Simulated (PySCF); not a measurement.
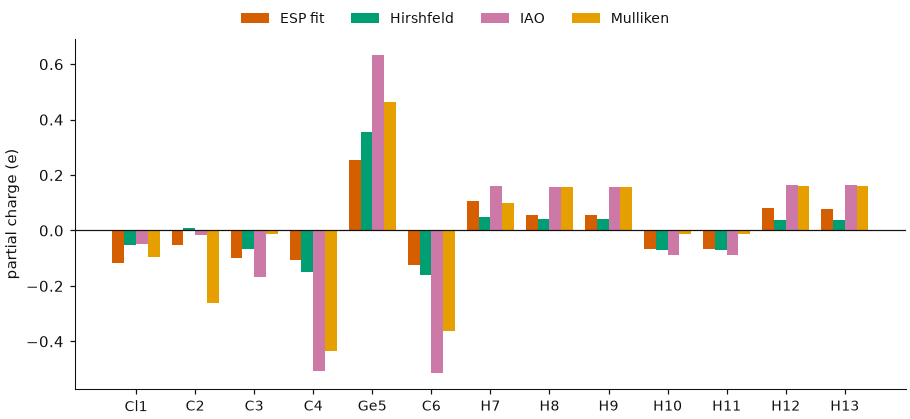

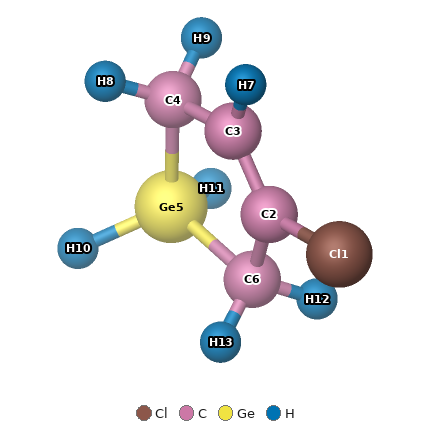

Atomic charges of C₄H₇ClGe, SMILES ClC1=C[CH2][GeH2][CH2]1, singlet by 4 schemes, PBE0/pcSseg-1 in PySCF 2.14.0, at a GFN2-xTB geometry (no frequency check).

> Which scheme gives the smallest charges overall?

Hirshfeld: mean absolute charge Hirshfeld 0.09, ESP fit 0.10, Mulliken 0.18, IAO 0.22 e.

> Which atom is the most negative in each scheme?

ESP fit: C6 (−0.12 e) and Cl1 (−0.12 e); Hirshfeld: C6 (−0.16 e) and C4 (−0.15 e); IAO: C6 (−0.52 e) and C4 (−0.51 e); Mulliken: C4 (−0.44 e).

Known limits of this run: the tight-binding geometry is rougher than a DFT one and adds to the error.

The PBE0/pcSseg-1 NMR shielding run behind this (13 atoms in its input) took 57 s (wall time) on one thread of Intel Xeon at 2.5 GHz, with a peak memory of 0.86 GiB. The host was shared, so the time is rough.
